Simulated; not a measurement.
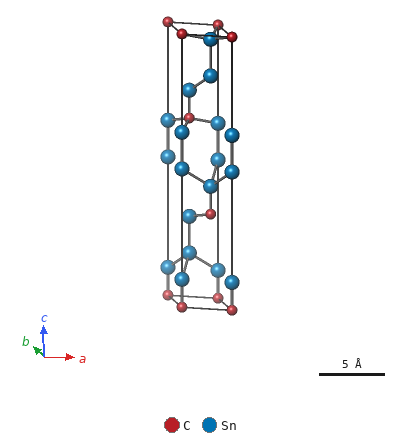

The structure (ball-and-stick view of the cell 3 times as large as that of the calculation, set on its symmetry axes, seen slightly off an axis). An atom can appear more than once, as a periodic image. Near neighbours in the periodic cell (some may lie outside the picture): C has 4 Sn at 2.20 to 2.37 Å; Sn has 4 Sn at 2.76 to 2.90 Å; Sn has 3 C at 2.37 Å and 1 Sn at 2.90 Å; Sn has 1 C at 2.20 Å and 3 Sn at 2.76 Å.

**Run report: Sn3C, Wannier-function calculation**

- system: Sn3C (R3m, 4 atoms in the cell)
- method: maximally localised Wannier functions of PBE bands, plane waves, PAW, no spin polarisation

The structure was built on a prototype by a generator. The geometry comes from this level: r2SCAN. It belongs to a series of runs on one base structure; here: anion p.

Input file:
```yaml
crystal:
  lattice:
    - [1.9889269004, 1.1483074813, 7.226163143]
    - [-1.9889269004, 1.1483074813, 7.226163143]
    - [0.0, -2.2966149628, 7.2261631429]
  atoms:
    - { symbol: C, position: [0.9993786089, -0.0006213911, -0.0006213911] }
    - { symbol: Sn, position: [0.4934145479, 0.4934145479, 0.4934145479] }
    - { symbol: Sn, position: [0.3594778857, 0.3594778857, 0.3594778857] }
    - { symbol: Sn, position: [0.8977289575, 0.8977289575, 0.8977289575] }
kpoints:
  mp_grid: { grid: [6, 6, 6] }
  band_path:
    path:
      - [[0.0, 0.0, 0.0], [-0.5, -0.5, -0.5], [-0.5, -0.1835015303839, -0.8164984696161]]
      - [[-0.1835015303839, 0.1835015303839, -0.5], [-1.672291905589e-16, -6.121070117683e-17, -0.5], [0.0, 0.0, 0.0], [-2.273511131427e-16, 0.3417507651919, -0.3417507651919]]
      - [[-0.3417507651919, 5.681335164806e-17, -0.6582492348081], [-0.5, 3.104281473539e-17, -0.5], [0.0, 0.0, 0.0]]
    npoints: 10
hamiltonian:
  xc: pbe
scf:
  occupations: { method: fermi_dirac, width: 0.02 }
  n_extra_bands: 6
output:
  forces: false
  stress: false
  eigenvalues: true
  wannier:
    kmesh: [6, 6, 6]
    projections: [{ species: C, l: p, shell: 2 }]
    minimise: true
    write_hr: true
    conv_tol: 1.0e-08
    max_iter: 3000
  write_density: true
  write_potential: true
  elf: true
  volumetric_format: npy
```

File wannier.win:
```
! dft wannier90 interface
! projections by site (counted from 0) and shell: 0 2P
! states of the run's bands (counted from 1): combinations of 17-22
! their least projectability: 0.4744
num_bands = 3
num_wann  = 3
num_iter  = 2000
conv_tol = 1e-8
conv_window = 5
guiding_centres = true
write_hr = true

begin unit_cell_cart
Ang
        1.988926900419259       1.1483074812173335         7.22616314298863
       -1.988926900419259       1.1483074812173335         7.22616314298863
                      0.0      -2.2966149628493095        7.226163142922739
end unit_cell_cart

begin atoms_frac
C               0.9993786089            -0.0006213911            -0.0006213911
Sn              0.4934145479             0.4934145479             0.4934145479
Sn              0.3594778857             0.3594778857             0.3594778857
Sn              0.8977289575             0.8977289575             0.8977289575
end atoms_frac

mp_grid = 6 6 6
```

Launch command:
```bash
dft run input.yaml --threads 4 --pin off --max-ram 3686MiB --backend cpu --events-out ev --progress --plain --runs-dir out
```

What the program printed:
```
basis.fft_grid_basis auto: the FFT boxes are laid along the combinations [[1, -1, 0], [0, 1, 0], [0, -1, 1]] of the cell's own vectors, 3.978, 7.582 and 3.978 Å long. The dense box has 27×54×27 points. Along the cell's own vectors, as sized, it would have 54×54×54, 4.00 times as many. Of the 6 symmetry operations that the crystal satisfies within crystal.symmetry.tolerance (time reversal apart; of a slab, those that keep its plane) the dense box along the cell's own vectors carries 6, and the one as laid loses 4 of those. basis.fft_grid_basis: typed keeps the cell's own vectors: state it where this run's energies or levels are differenced outside the engine with another run's, or held beside a run that keeps those vectors. Those combinations have planes normal to reciprocal vector 3, as the cell's own vectors have. Each planar average written beside output.write_density, output.write_potential has a row for each plane of the box: 27. The volumetric files lie along those combinations, not along the cell's own vectors: a cube or XSF file states them, and fields.json those of NumPy files.
scf.n_extra_bands = 6 over 23 filled bands (N_el = 46.0): the run solves 29 bands
Engine: dft, aarch64-unknown-linux-gnu
Pseudopotentials: kind: paw
Pseudopotential: C, paw, valence charge 4, recommended cutoff 420 eV (normal), C.paw
Pseudopotential: Sn, paw, valence charge 14, recommended cutoff 420 eV (normal), Sn.paw
Functional definition: PBE
  parameter kappa = 0.804
  parameter beta = 0.06672455060314922
  exchange = pbe_x(kappa = kappa, mu = beta*pi^2/3)
  correlation = pbe_c(beta = beta)
Crystal: 4 atoms, lattice volume = 99.023 Å³
Basis set: ecut = 420 eV, 1981 PW (Γ), FFT grids on a1−a2, a2, −a2+a3
Bands: 29, of which v1, the nominal top of the filled ones, is band 23 counted from 1 (22 counted from 0)
Symmetry: 6 space group operations
Space group: R3m (ITA 160), of the structure as read, at distance tolerance 4.6e-5 Å
k-points: 32 of 216 (time reversal used)
Non-local potential: C, projectors of the file, l = 0: 2, l = 1: 2, l = 2: 1
Non-local potential: Sn, projectors of the file, l = 0: 2, l = 1: 2, l = 2: 2, l = 3: 2
PAW form: soft (Blöchl's): semilocal exchange-correlation on the pseudo side does not see the compensation charge
PAW one-centre angular grid: C, 110 points (default); XC on 64 Gauss nodes
PAW one-centre angular grid: Sn, 590 points (default); XC on 64 Gauss nodes
Initial density: superposition of atomic densities (neutral atoms: chi_scale 0, normalization atom), corrected by the library's trained network
Initial wavefunctions: pseudopotential atomic-orbital guess
Functional: x = pbe(κ = 0.804, μ = 0.2195149727645171), c = pbe(β = 0.06672455060314922)
SCF iter   1: F=—  HF=-18320.451441 eV  |F-HF|=—  |Δ(HF+E_count)|=         —  Δρ=2.98e-3  dr2=2.07e-2  ethr=1.77e-3  ⟨swp⟩=7.1  Hψ=4444  notcnv=0
preconditioner: auto → LDOS  [insulator: Δε(μ)=0.051 eV  Ē_g=18.931 eV  σ=0.020 eV  W_gap=0.54  n_scr=28 (ndim 8)  ℏωp=25.3 eV  f_vac=0.012  D(μ)=1.39/eV (n_scr^D=2)  ε∞_Penn≈2.8  β→1.0]
SCF iter   2: F=—  HF=-18320.447852 eV  |F-HF|=—  |Δ(HF+E_count)|=   3.59e-3  Δρ=1.68e-3  dr2=4.52e-3  ethr=4.50e-5  ⟨swp⟩=3.0  Hψ=2231  notcnv=0  defer=34
SCF iter   3: F=—  HF=-18320.446683 eV  |F-HF|=—  |Δ(HF+E_count)|=   1.17e-3  Δρ=5.84e-4  dr2=1.00e-3  ethr=9.83e-6  ⟨swp⟩=2.4  Hψ=1824  notcnv=0  defer=34
SCF iter   4: F=—  HF=-18320.446453 eV  |F-HF|=—  |Δ(HF+E_count)|=   2.30e-4  Δρ=1.05e-4  dr2=1.56e-5  ethr=2.17e-6  ⟨swp⟩=2.0  Hψ=1684  notcnv=0  defer=34
SCF iter   5: F=—  HF=-18320.446457 eV  |F-HF|=—  |Δ(HF+E_count)|=   3.37e-6  Δρ=3.38e-5  dr2=1.77e-6  ethr=3.39e-8  ⟨swp⟩=2.0  Hψ=1631  notcnv=0  defer=34
SCF iter   6: F=—  HF=-18320.446458 eV  |F-HF|=—  |Δ(HF+E_count)|=   1.52e-6  Δρ=1.06e-5  dr2=1.54e-7  ethr=3.85e-9  ⟨swp⟩=2.0  Hψ=1409  notcnv=0  defer=34
SCF iter   7: F=-18320.446458 eV  HF=-18320.446458 eV  |F-HF|=3.09e-9  |Δ(HF+E_count)|=   8.22e-8  Δρ=2.50e-6  dr2=6.41e-9  ethr=2.17e-10  ⟨swp⟩=7.6  Hψ=3088  notcnv=0
SCF 1 converged in 7 iterations: F = -18320.446458 eV  dr2 = 6.41e-9
  greatest PAW one-centre occupation: 0.991 electrons in one spin orbital (limit 2), on the Sn atom at site 2 (counted from 0), in its partial waves of l = 2
NSCF: frozen V_eff on 73 k-points
NSCF: frozen V_eff on 34 k-points
WARN: eigensolver did not converge in 4 slots of this pass, the one above among them; of largest residual over every band (k=20): 1 band(s) unlocked (lowest unlocked band 28, counted from 0; max residual 2.34e-4 eV among the unlocked bands, 2.34e-4 eV over every band); of lowest unlocked band (k=1): band 28
the Wannier pass solved 34 of the 216 points of its mesh, and has the states at the others by symmetry: states obtained by the crystal's operations at points that were solved too leave a residual of 2.19e-13 eV (read by the count's bands and the next), within 5.56e-6 eV
SCF converged after 7 iterations
Free energy (F): -18320.446458 eV
Harris-Foulkes:  -18320.446458 eV  (|F-HF|=3.09e-9)
Internal energy: -18320.445287 eV  (E = F + TS)
E sigma→0 (E₀):  -18320.445873 eV
Entropy (-TS):   -0.001171 eV (-0.293 meV/atom)
Fermi energy:    9.496616 eV
--- Per-component energies (eV) ---
  E_band       = -305.008590
  E_kinetic    = 643.990379
  E_local      = -3153.149269  (includes V_loc(G=0)·N_el)
  E_nonlocal   = -68.449758
  E_hartree    = 1847.977151
  E_xc         = -1192.818173
  E_vxc        = -344.300068  (∫ρ·V_xc dr)
  E_paw        = -12512.104147  (= ΣΔE_a)
  E_vpaw       = -1079.050185  (= ΣTr[D̂ρ^β])
  E_aug_tail   = 0.000003  (compensation charges beyond the density's cutoff)
  E_ewald      = -3885.891474
  E_smearing   = -0.001171  (= −TS)
  E_closure    = -0.000000  (closes the sum)
  Σ components = -18320.446458   (vs F -18320.446458, Δ=0.00e0)
--- Band table (eV; the first three rows and the last of 32) ---
  k-point 0: bands = ["-12.7165", "-12.6250", "-12.6250", "-12.5802", "-12.5802", "-12.4771", "-12.4771", "-12.2994", "-12.2957", "-12.2957", "-12.0059", "-11.9912", "-11.9912", "-11.8571", "-11.8571", "-3.2806", "-0.7757", "1.9532", "7.2617", "7.3644", "7.3644", "8.1110", "10.8114", "10.9173", "10.9173", "12.7621", "12.7621", "13.4253", "13.7705"]
  k-point 1: bands = ["-12.7106", "-12.6306", "-12.6271", "-12.5814", "-12.5709", "-12.4687", "-12.4467", "-12.3043", "-12.2778", "-12.2733", "-12.0128", "-12.0044", "-11.9920", "-11.8991", "-11.8602", "-3.0056", "-0.4631", "2.1338", "5.3762", "7.0219", "7.7361", "8.1191", "9.3350", "10.0288", "11.2082", "12.0260", "12.9682", "13.4714", "14.5518"]
  k-point 2: bands = ["-12.6991", "-12.6418", "-12.6314", "-12.5842", "-12.5519", "-12.4518", "-12.3673", "-12.3131", "-12.2314", "-12.2196", "-12.0429", "-12.0402", "-12.0145", "-11.9763", "-11.8664", "-2.2755", "0.3663", "2.1191", "4.1591", "5.5728", "6.4681", "6.9073", "9.0209", "9.9389", "10.8511", "11.9052", "12.9021", "14.0571", "14.1768"]
  k-point 31: bands = ["-12.7131", "-12.6327", "-12.6327", "-12.5791", "-12.5791", "-12.4681", "-12.4681", "-12.3086", "-12.2962", "-12.2962", "-11.9996", "-11.9908", "-11.9908", "-11.8595", "-11.8595", "-3.1503", "-1.3413", "4.0191", "4.4619", "7.3925", "7.3925", "8.4403", "10.6378", "10.6378", "11.7627", "13.2240", "13.2340", "13.2340", "13.9234"]
Wannier search: line search 1 of at most 3000: gauge-dependent spread (as the search counts it) 0.9108013 Å², largest recent change 2.3e-1 Å² and fall left 7.5e-4 Å² against conv_tol 1.0e-8 Å², 0 stops escaped
```

File rho_z.tsv:
```
# z_ang	rho[e/angstrom^3]
# format = dft-planar-average/11
# lattice	1.988926900	1.148307481	7.226163143
# lattice	-1.988926900	1.148307481	7.226163143
# lattice	0.000000000	-2.296614963	7.226163143
# sites	4
# site	6	1.988926900	1.148307481	7.212692323
# site	50	0.000000000	-0.000000000	10.696482061
# site	50	0.000000000	-0.000000000	7.792937545
# site	50	0.000000000	-0.000000000	19.461407715
0.000000	4.432903e-1
0.280827	3.676660e-1
0.561655	3.099603e-1
0.842482	2.755451e-1
1.123310	2.665559e-1
1.404137	2.866499e-1
1.684964	3.397971e-1
1.965792	4.247130e-1
2.246619	5.293726e-1
2.527447	6.320097e-1
2.808274	7.104278e-1
3.089101	7.514412e-1
3.369929	7.511087e-1
3.650756	7.092912e-1
3.931584	6.296637e-1
4.212411	5.252155e-1
4.493238	4.182307e-1
4.774066	3.313359e-1
5.054893	2.789318e-1
5.335720	2.664697e-1
5.616548	2.941863e-1
5.897375	3.577865e-1
6.178203	4.440070e-1
6.459030	5.274001e-1
6.739857	5.771359e-1
7.020685	5.735157e-1
7.301512	5.208344e-1
```

File v_z.tsv:
```
# z_ang	v_es[eV]	v_tot[eV]
# format = dft-planar-average/11
# xc	pbe
# density_cutoff_ev	1680
# datasets	C=:simpson_from_first_knot:soft	Sn=:simpson_from_first_knot:soft
# lattice	1.988926900	1.148307481	7.226163143
# lattice	-1.988926900	1.148307481	7.226163143
# lattice	0.000000000	-2.296614963	7.226163143
# sites	4
# site	6	1.988926900	1.148307481	7.212692323
# site	50	0.000000000	-0.000000000	10.696482061
# site	50	0.000000000	-0.000000000	7.792937545
# site	50	0.000000000	-0.000000000	19.461407715
0.000000	6.310334e0	-3.484543e0
0.280827	5.942904e0	-3.670100e0
0.561655	5.853928e0	-3.578315e0
0.842482	6.016808e0	-3.294735e0
1.123310	6.385001e0	-2.922959e0
1.404137	6.768197e0	-2.660027e0
1.684964	6.976731e0	-2.663961e0
1.965792	7.080371e0	-2.844401e0
2.246619	7.222897e0	-3.030671e0
2.527447	7.427866e0	-3.142551e0
2.808274	7.628814e0	-3.185135e0
3.089101	7.736117e0	-3.200237e0
3.369929	7.690485e0	-3.217959e0
3.650756	7.494080e0	-3.231025e0
3.931584	7.209498e0	-3.201859e0
4.212411	6.930311e0	-3.093225e0
4.493238	6.703501e0	-2.926790e0
4.774066	6.543994e0	-2.752978e0
5.054893	6.517959e0	-2.560172e0
5.335720	6.724711e0	-2.282493e0
5.616548	7.218527e0	-1.871935e0
5.897375	7.875515e0	-1.418208e0
6.178203	8.396479e0	-1.149250e0
6.459030	8.523131e0	-1.250213e0
6.739857	8.240928e0	-1.685795e0
7.020685	7.657875e0	-2.322962e0
7.301512	6.938633e0	-2.992092e0
```

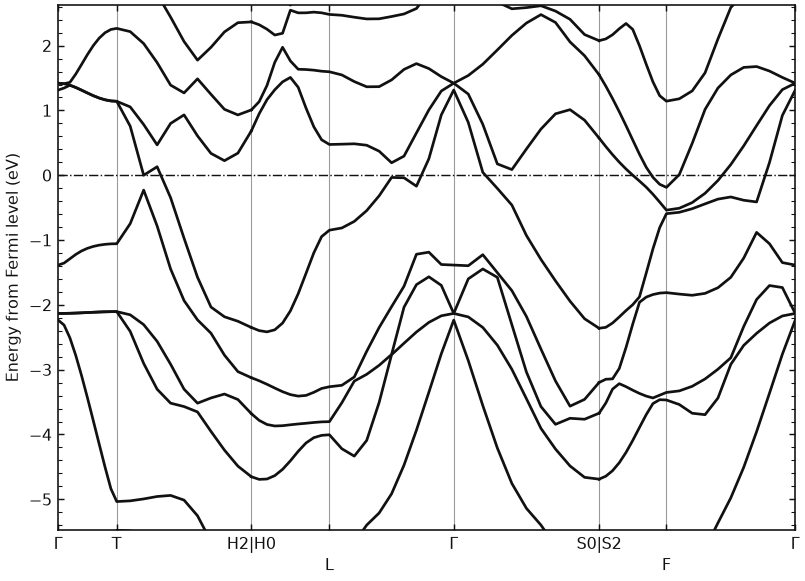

Band structure along Γ–T–H2|H0–L–Γ–S0|S2–F–Γ, with energies from the Fermi level. Bands cross the Fermi level: a metal at this level of theory.

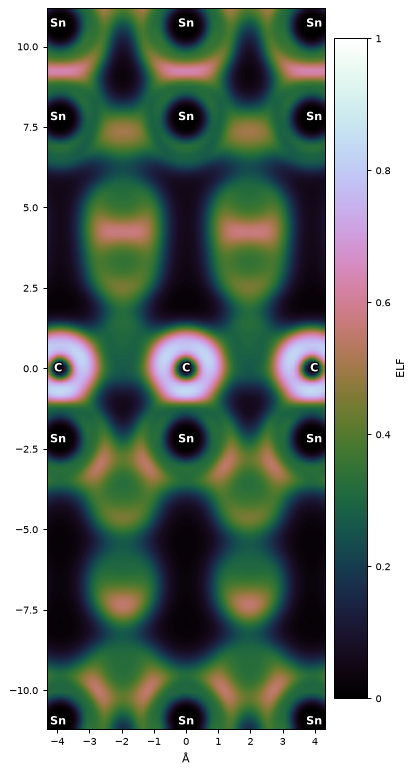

ELF on the (010) plane of the conventional cell. The section cuts through C and Sn sites. Sn–C (2.20 Å): the ELF is about 0.45 at the midpoint. Sn–Sn (2.90 Å): the ELF peaks at about 0.65 between the atoms. The fields are those of the smooth PAW valence density.

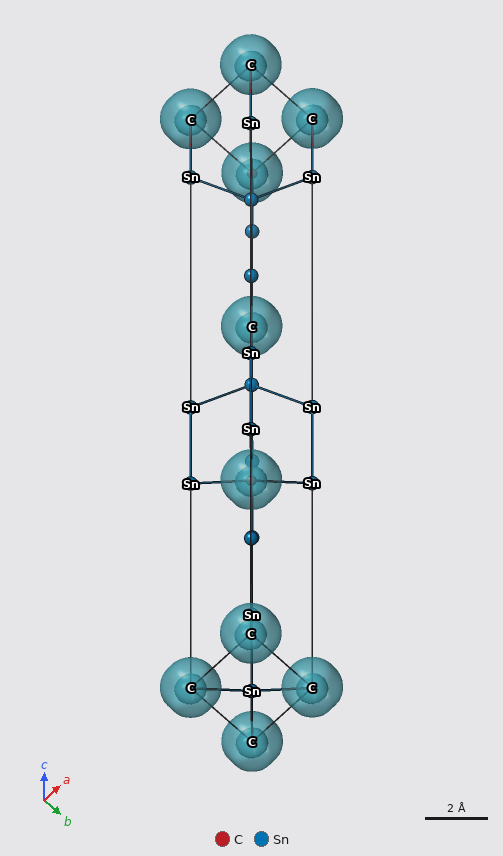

Isosurface of the ELF at 0.7 (cyan), seen at an oblique angle. Only the valence region is drawn (cores and ρ < 0.01 e/Å³ removed). Sticks mark near contacts. The outline is the cell set on symmetry axes. Values along the shortest contacts: Sn–C (2.20 Å): the ELF is about 0.45 at the midpoint. Sn–Sn (2.76 Å): the ELF is about 0.60 at the midpoint.

Results in brief:

```csv
quantity,value
outcome,converged
space group (tolerance 0.01 Å),R3m (160)
electrons treated,46
free energy,−18320.4465 eV
total spread of the Wannier functions,21.557 Å²
Fermi energy,9.497 eV
band gap,none (metallic)
hardware,"4 threads of Arm Neoverse V2, 24 GiB of memory available, shared host"
wall time,6 s (CPU time 23 s)
peak memory,0.5 GiB
```

Notes:

The program warns: the eigensolver left some states unconverged.
